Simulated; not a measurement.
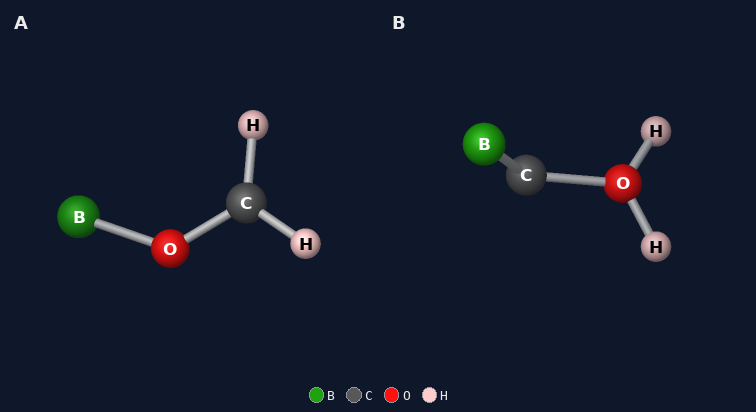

2 stationary structures of one formula. State: charge +1, singlet. Geometries: PBE0-D4/def2-TZVP. Electronic energies: RHF-CCSD(T) (frozen core)/def2-TZVPP, without zero-point energy. No frequency run is at hand to confirm each as a minimum.

Which is lowest in energy, and by how much?

Answer. A is lowest (Cs); B lies 3.892 eV above it (Cs).

Cost: of two timed runs behind this (CCSD(T)/def2-TZVPP; inputs of 5 atoms), the shorter took 4.6 s of wall time and the longer 13 s, on 2 threads of Arm Neoverse V1. The hosts were shared, and the program was a development build.
